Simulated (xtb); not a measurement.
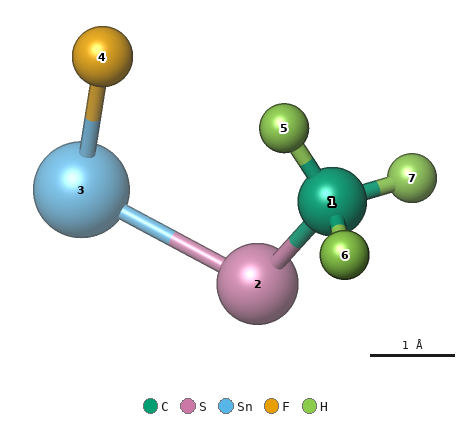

Fig. 1: The structure (ball-and-stick view, seen at a tilt; atoms are numbered from 1 in the order of the input). Sticks mark near contacts.

# Frequency calculation, with input and output: CH$_{3}$FSSn

The run: frequency calculation of CH$_{3}$FSSn, SMILES C[S][Sn][F]. Method and program: GFN2-xTB (xtb 6.7.1).

The geometry was optimised with GFN2-xTB.

Output:
```
* xtb version 6.7.1
   ID    Z sym.   atoms
    1    6 C      1
    2   16 S      2
    3   50 Sn     3
    4    9 F      4
    5    1 H      5-7

           -------------------------------------------------
          |                Calculation Setup                |
           -------------------------------------------------

          program call               : xtb start.xyz --input xtb.inp -c 0 --gfn 2 --hess
          coordinate file            : start.xyz
          omp threads                :                     1

           -------------------------------------------------
          |                 G F N 2 - x T B                 |
           -------------------------------------------------

      * Hamiltonian:
        H0-scaling (s, p, d)           1.850000    2.230000    2.230000
        zeta-weighting                 0.500000
      * Dispersion:
        s8                             2.700000
        a1                             0.520000
        a2                             5.000000
        s9                             5.000000
      * Repulsion:
        kExp                           1.500000    1.000000
        rExp                           1.000000
      * Coulomb:
        alpha                          2.000000
        third order                    shell-resolved
        anisotropic                    true
        a3                             3.000000
        a5                             4.000000
        cn-shift                       1.200000
        cn-exp                         4.000000
        max-rad                        5.000000

          ...................................................
          :                      SETUP                      :
          :.................................................:
          :  # basis functions                  31          :
          :  # atomic orbitals                  29          :
          :  # shells                           13          :
          :  # electrons                        24          :
          :  max. iterations                   250          :
          :  Hamiltonian                  GFN2-xTB          :
          :  restarted?                      false          :
          :  GBSA solvation                  false          :
          :  PC potential                    false          :
          :  electronic temp.          300.0000000     K    :
          :  accuracy                    1.0000000          :
          :  -> integral cutoff          0.2500000E+02      :
          :  -> integral neglect         0.1000000E-07      :
          :  -> SCF convergence          0.1000000E-05 Eh   :
          :  -> wf. convergence          0.1000000E-03 e    :
          :  Broyden damping             0.4000000          :
          :  net charge                          0          :
          :  unpaired electrons                  0          :
          ...................................................

 iter      E             dE          RMSdq      gap      omega  full diag
   1    -13.1331539 -0.131332E+02  0.180E+01    1.36       0.0  T
   2    -13.3464855 -0.213332E+00  0.214E+01    4.50       1.0  T
   3    -13.7676229 -0.421137E+00  0.858E+00    4.66       1.0  T
   4    -13.8307465 -0.631235E-01  0.667E+00    4.11       1.0  T
   5    -13.8756580 -0.449115E-01  0.369E+00    3.55       1.0  T
   6    -13.9057512 -0.300932E-01  0.206E+00    3.23       1.0  T
   7    -13.9087632 -0.301203E-02  0.280E+00    2.59       1.0  T
   8    -13.9111840 -0.242075E-02  0.243E+00    2.63       1.0  T
   9    -13.9203257 -0.914169E-02  0.273E-01    2.91       1.0  T
  10    -13.9203291 -0.343612E-05  0.419E-02    2.94       1.0  T
  11    -13.9203321 -0.299889E-05  0.479E-02    2.93       1.0  T
  12    -13.9203323 -0.231656E-06  0.505E-03    2.93       7.5  T
  13    -13.9203324 -0.564569E-07  0.607E-03    2.93       6.2  T
  14    -13.9203324 -0.463841E-08  0.219E-03    2.93      17.2  T
  15    -13.9203324 -0.517954E-08  0.363E-04    2.93     104.1  T
  16    -13.9203324 -0.260821E-09  0.126E-04    2.93     301.1  T

   *** convergence criteria satisfied after 16 iterations ***

         #    Occupation            Energy/Eh            Energy/eV
      -------------------------------------------------------------
         1        2.0000           -0.8654736             -23.5507
       ...           ...                  ...                  ...
         6        2.0000           -0.4883449             -13.2885
         7        2.0000           -0.4676386             -12.7251
         8        2.0000           -0.4561346             -12.4121
         9        2.0000           -0.4538850             -12.3508
        10        2.0000           -0.4508465             -12.2682
        11        2.0000           -0.3861348             -10.5073
        12        2.0000           -0.3731313             -10.1534 (HOMO)
        13                         -0.2653441              -7.2204 (LUMO)
        14                         -0.2218943              -6.0381
        15                         -0.1886857              -5.1344
        16                         -0.1732909              -4.7155
        17                         -0.1468330              -3.9955
       ...                                ...                  ...
        29                          0.4216067              11.4725
      -------------------------------------------------------------
                  HL-Gap            0.1077871 Eh            2.9330 eV
             Fermi-level           -0.3192377 Eh           -8.6869 eV

 SCC (total)                   0 d,  0 h,  0 min,  0.013 sec
 SCC setup                      ...        0 min,  0.000 sec (  1.118%)
 Dispersion                     ...        0 min,  0.000 sec (  0.359%)
 classical contributions        ...        0 min,  0.000 sec (  0.163%)
 integral evaluation            ...        0 min,  0.002 sec ( 12.438%)
 iterations                     ...        0 min,  0.008 sec ( 59.653%)
 molecular gradient             ...        0 min,  0.003 sec ( 24.775%)
 printout                       ...        0 min,  0.000 sec (  1.309%)

         :::::::::::::::::::::::::::::::::::::::::::::::::::::
         ::                     SUMMARY                     ::
         :::::::::::::::::::::::::::::::::::::::::::::::::::::
         :: total energy             -13.858273801850 Eh    ::
         :: gradient norm              0.000012940488 Eh/a0 ::
         :: HOMO-LUMO gap              2.933037501912 eV    ::
         ::.................................................::
         :: SCC energy               -13.920331215876 Eh    ::
         :: -> isotropic ES            0.012345791807 Eh    ::
         :: -> anisotropic ES          0.002555300793 Eh    ::
         :: -> anisotropic XC          0.003475015497 Eh    ::
         :: -> dispersion             -0.004528899318 Eh    ::
         :: repulsion energy           0.062057414026 Eh    ::
         :: add. restraining           0.000000000000 Eh    ::
         :: total charge              -0.000000000000 e     ::
         :::::::::::::::::::::::::::::::::::::::::::::::::::::

           -------------------------------------------------
          |                Numerical Hessian                |
           -------------------------------------------------
step length          :   0.00500
SCC accuracy         : 100.00000
Hessian scale factor :   1.00000
frozen atoms in %    :   0.00000    0
RMS gradient         :   0.00001
estimated CPU  time      0.00 min

writing file <hessian>.

 projected vibrational frequencies (cm⁻¹)
eigval :       -0.00    -0.00    -0.00     0.00     0.00     0.00
eigval :       68.08    98.64   135.25   173.95   326.82   390.04
eigval :      698.40   944.71   950.94  1308.03  1426.26  1445.48
eigval :     3025.87  3054.96  3060.00
           -------------------------------------------------
          |                Property Printout                |
           -------------------------------------------------

    * Orbital Energies and Occupations

         #    Occupation            Energy/Eh            Energy/eV
      -------------------------------------------------------------
         1        2.0000           -0.8654749             -23.5508
         2        2.0000           -0.7349578             -19.9992
         3        2.0000           -0.6928988             -18.8547
         4        2.0000           -0.5905330             -16.0692
         5        2.0000           -0.4887717             -13.3002
         6        2.0000           -0.4883444             -13.2885
         7        2.0000           -0.4676381             -12.7251
         8        2.0000           -0.4561340             -12.4120
         9        2.0000           -0.4538844             -12.3508
        10        2.0000           -0.4508461             -12.2681
        11        2.0000           -0.3861345             -10.5073
        12        2.0000           -0.3731309             -10.1534 (HOMO)
        13                         -0.2653443              -7.2204 (LUMO)
        14                         -0.2218945              -6.0381
        15                         -0.1886863              -5.1344
        16                         -0.1732911              -4.7155
        17                         -0.1468341              -3.9956
        18                         -0.1249129              -3.3991
        19                         -0.0585342              -1.5928
        20                         -0.0311581              -0.8479
        21                          0.0174899               0.4759
        22                          0.0317967               0.8652
        23                          0.0431041               1.1729
       ...                                ...                  ...
        29                          0.4216063              11.4725
      -------------------------------------------------------------
                  HL-Gap            0.1077866 Eh            2.9330 eV
             Fermi-level           -0.3192376 Eh           -8.6869 eV

     #   Z          covCN         q      C6AA      α(0)
     1   6 C        3.744    -0.053    21.598     6.630
     2  16 S        1.843    -0.292   153.690    20.866
     3  50 Sn       1.570     0.501   440.723    45.208
     4   9 F        0.694    -0.378    13.262     4.300
     5   1 H        0.925     0.085     1.927     2.171
     6   1 H        0.925     0.068     2.103     2.268
     7   1 H        0.925     0.068     2.102     2.267

 Mol. C6AA /au·bohr⁶  :       2055.580938
 Mol. C8AA /au·bohr⁸  :     139103.949903
 Mol. α(0) /au        :         83.709107

Wiberg/Mayer (AO) data.
largest (>0.10) Wiberg bond orders for each atom

 ---------------------------------------------------------------------------
     #   Z sym  total        # sym  WBO       # sym  WBO       # sym  WBO
 ---------------------------------------------------------------------------
     1   6 C    3.966 --     6 H    0.984     7 H    0.984     2 S    0.971
                             5 H    0.968
     2  16 S    2.306 --     3 Sn   1.298     1 C    0.971
     3  50 Sn   2.459 --     2 S    1.298     4 F    1.079
     4   9 F    1.106 --     3 Sn   1.079
     5   1 H    0.993 --     1 C    0.968
     6   1 H    0.995 --     1 C    0.984
     7   1 H    0.995 --     1 C    0.984
 ---------------------------------------------------------------------------

Topologies differ in total number of bonds
Writing topology from bond orders to xtbtopo.mol

molecular dipole:
                 x           y           z       tot (Debye)
 q only:        0.249      -0.541      -0.519
   full:        1.135      -0.553      -0.994       4.084
molecular quadrupole (traceless):
                xx          xy          yy          xz          yz          zz
 q only:        2.489      -8.103      -5.999      -7.632       0.648       3.510
  q+dip:        6.841     -11.593     -11.051     -13.760       0.693       4.210
   full:        5.707     -13.365     -11.344     -13.028      -0.501       5.637

           -------------------------------------------------
Molecule has the following symmetry elements: (sigma)
It seems to be the Cs point group
          |               Frequency Printout                |
           -------------------------------------------------
 projected vibrational frequencies (cm⁻¹)
eigval :       -0.00    -0.00    -0.00     0.00     0.00     0.00
eigval :       68.08    98.64   135.25   173.95   326.82   390.04
eigval :      698.40   944.71   950.94  1308.03  1426.26  1445.48
eigval :     3025.87  3054.96  3060.00
 reduced masses (amu)
   1: 28.47   2: 53.00   3: 79.15   4:106.56   5: 55.39   6: 35.74   7: 23.82   8:  3.88
   9: 21.47  10: 29.68  11: 49.70  12: 33.23  13: 17.56  14:  2.88  15:  2.88  16:  2.47
  17:  1.64  18:  1.66  19:  1.38  20:  1.83  21:  2.02
 IR intensities (km·mol⁻¹)
   1:  0.84   2:  2.29   3:  0.53   4:  1.84   5:  1.21   6:  2.88   7: 28.98   8:  5.80
   9: 11.03  10:  9.12  11: 64.86  12: 95.15  13:  9.18  14:  1.05  15: 31.37  16:  9.75
  17: 11.98  18:  4.68  19: 76.47  20:  1.75  21:  5.80
 Raman intensities (Ä⁴*amu⁻¹)
   1:  0.00   2:  0.00   3:  0.00   4:  0.00   5:  0.00   6:  0.00   7:  0.00   8:  0.00
   9:  0.00  10:  0.00  11:  0.00  12:  0.00  13:  0.00  14:  0.00  15:  0.00  16:  0.00
  17:  0.00  18:  0.00  19:  0.00  20:  0.00  21:  0.00
 output can be read by thermo (or use thermo option).
 writing <g98.out> molden fake output.
 recommended (thermochemical) frequency scaling factor: 1.0
           -------------------------------------------------
          |             Thermodynamic Functions             |
           -------------------------------------------------

cs  symmetry found (for desy threshold:  0.10E+00) used in thermo

          ...................................................
          :                      SETUP                      :
          :.................................................:
          :  # frequencies                          15      :
          :  # imaginary freq.                       0      :
          :  linear?                             false      :
          :  only rotor calc.                    false      :
          :  symmetry                               cs      :
          :  rotational number                       1      :
          :  scaling factor                  1.0000000      :
          :  rotor cutoff                   50.0000000 cm⁻¹ :
          :  imag. cutoff                  -20.0000000 cm⁻¹ :
          :.................................................:

    mode    ω/cm⁻¹     T·S(HO)/kcal·mol⁻¹    T·S(FR)/kcal·mol⁻¹   T·S(vib)
   ------------------------------------------------------------------------
       1     68.08    -1.25463 ( 77.47%)    -0.96480 ( 22.53%)    -1.18932
       2     98.64    -1.03788 ( 93.81%)    -0.85507 (  6.19%)    -1.02656
       3    135.25    -0.85570 ( 98.17%)    -0.76161 (  1.83%)    -0.85398
       4    173.95    -0.71328 ( 99.32%)    -0.68709 (  0.68%)    -0.71310
   ------------------------------------------------------------------------

   temp. (K)  partition function   enthalpy   heat capacity  entropy
                                   cal/mol     cal/K/mol   cal/K/mol   J/K/mol
 298.15  VIB   54.6                 2347.406     12.563     15.561
         ROT  0.239E+06              888.752      2.981     27.591
         INT  0.131E+08             3236.158     15.544     43.152
         TR   0.243E+28             1481.254      4.968     41.530
         TOT                        4717.4120    20.5125    84.6818   354.3087

       T/K    H(0)-H(T)+PV         H(T)/Eh          T*S/Eh         G(T)/Eh
   ------------------------------------------------------------------------
    298.15    0.751767E-02    0.464913E-01    0.402351E-01    0.625619E-02
   ------------------------------------------------------------------------

         :::::::::::::::::::::::::::::::::::::::::::::::::::::
         ::                  THERMODYNAMIC                  ::
         :::::::::::::::::::::::::::::::::::::::::::::::::::::
         :: total free energy         -13.852017611665 Eh   ::
         ::.................................................::
         :: total energy              -13.858273801869 Eh   ::
         :: zero point energy           0.038973575612 Eh   ::
         :: G(RRHO) w/o ZPVE           -0.032717385408 Eh   ::
         :: G(RRHO) contrib.            0.006256190204 Eh   ::
         :::::::::::::::::::::::::::::::::::::::::::::::::::::

           -------------------------------------------------
          | TOTAL ENERGY              -13.858273801869 Eh   |
          | TOTAL ENTHALPY            -13.811782551773 Eh   |
          | TOTAL FREE ENERGY         -13.852017611665 Eh   |
          | GRADIENT NORM               0.000013082298 Eh/α |
          | HOMO-LUMO GAP               2.933021759315 eV   |
           -------------------------------------------------
########################################################################
[WARNING] Runtime exception occurred
-2- hessian_numhess: Hessian element  9 7  is not symmetric:  -4.119484E-02  -2.800337E-02
-1- hessian_numhess: Hessian element  7 9  is not symmetric:  -2.800337E-02  -4.119484E-02
########################################################################

------------------------------------------------------------------------
------------------------------------------------------------------------
 total:
 *  cpu-time:     0 d,  0 h,  0 min,  0.314 sec
 * ratio c/w:     0.983 speedup
 SCF:
 *  cpu-time:     0 d,  0 h,  0 min,  0.013 sec
 * ratio c/w:     0.993 speedup
 analytical hessian:
 *  cpu-time:     0 d,  0 h,  0 min,  0.281 sec
 * ratio c/w:     0.985 speedup
```

File vibspectrum:
```
$vibrational spectrum
#  mode     symmetry     wave number   IR intensity    selection rules
#                         cm**(-1)      (km*mol⁻¹)        IR
     1                      -0.00         0.00000          -
     2                      -0.00         0.00000          -
     3                      -0.00         0.00000          -
     4                       0.00         0.00000          -
     5                       0.00         0.00000          -
     6                       0.00         0.00000          -
     7        a             68.08        28.97845         YES
     8        a             98.64         5.79546         YES
     9        a            135.25        11.03206         YES
    10        a            173.95         9.12193         YES
    11        a            326.82        64.86487         YES
    12        a            390.04        95.15041         YES
    13        a            698.40         9.18088         YES
    14        a            944.71         1.05435         YES
    15        a            950.94        31.37120         YES
    16        a           1308.03         9.74729         YES
    17        a           1426.26        11.98084         YES
    18        a           1445.48         4.67614         YES
    19        a           3025.87        76.46655         YES
    20        a           3054.96         1.74866         YES
    21        a           3060.00         5.79958         YES
$end
```

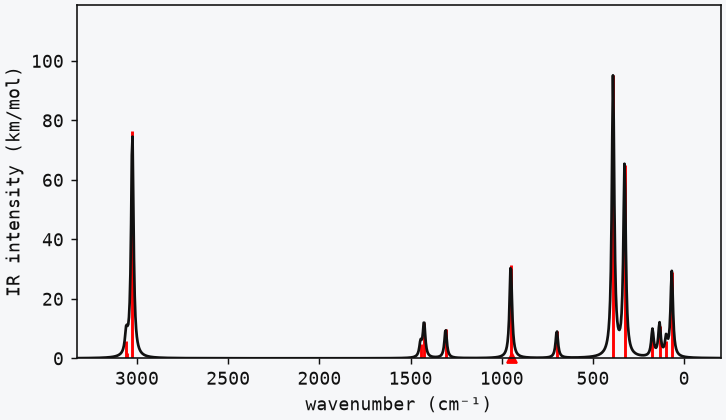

Fig. 2: Harmonic infrared spectrum, unscaled: sticks (degenerate modes added up, dark ones marked on the axis) with a Lorentzian envelope of 16 cm⁻¹ full width, scaled to the tallest stick. 15 modes from 68 to 3060 cm⁻¹, none imaginary. The strongest line is at 390 cm⁻¹ (95 km/mol). All modes, in cm⁻¹ (km/mol): 68 (29), 99 (5.8), 135 (11.0), 174 (9.1), 327 (65), 390 (95), 698 (9.2), 945 (1.1), 951 (31), 1308 (9.7), 1426 (12.0), 1445 (4.7), 3026 (76), 3055 (1.7), 3060 (5.8).

This output came from the following input.

Input (start.xyz):
```
7

C     -0.874685    -0.058488     0.423635
S     -0.167090    -1.236685    -0.794300
Sn     2.067516    -0.459200    -1.413212
F      2.085007     1.228164    -0.211394
H     -0.168635     0.739423     0.627301
H     -1.788628     0.337080    -0.003037
H     -1.092284    -0.618193     1.325408
```

File xtb.inp:
```
$hess
   sccacc=100
$end
```

Launched with:
```bash
xtb start.xyz --input xtb.inp -c 0 --gfn 2 --hess > out.txt 2> xtb.err
```

Results in brief:

```json
{"quantity": "outcome", "value": "converged"}
{"quantity": "electrons treated", "value": "24"}
{"quantity": "total energy", "value": "−13.858274 hartree"}
{"quantity": "dispersion energy", "value": "−0.004529 hartree"}
{"quantity": "basis functions", "value": "31"}
{"quantity": "HOMO", "value": "−10.15 eV"}
{"quantity": "LUMO", "value": "−7.22 eV"}
{"quantity": "zero-point energy", "value": "0.038974 hartree"}
{"quantity": "dipole moment", "value": "4.08 D"}
{"quantity": "wavenumbers, lowest and highest", "value": "68 and 3060 cm⁻¹"}
{"quantity": "hardware", "value": "1 thread of Intel Xeon @ 2.50GHz (Skylake/Cascade Lake), 189 GiB of memory available, shared host"}
{"quantity": "peak memory", "value": "0.072 GiB"}
```

Settings chosen away from the usual ones: method = gfn2-xtb; task = frequencies; x = {"hess_scc_accuracy": 100}; geo = {"prev": "A"}. These settings are looser than, or depart from, a standard set-up, so the numbers are not reference values for this system. Notes on the run: -2- hessian_numhess: Hessian element 9 7 is not symmetric: -4.119484E-02 -2.800337E-02; -1- hessian_numhess: Hessian element 7 9 is not symmetric: -2.800337E-02 -4.119484E-02.
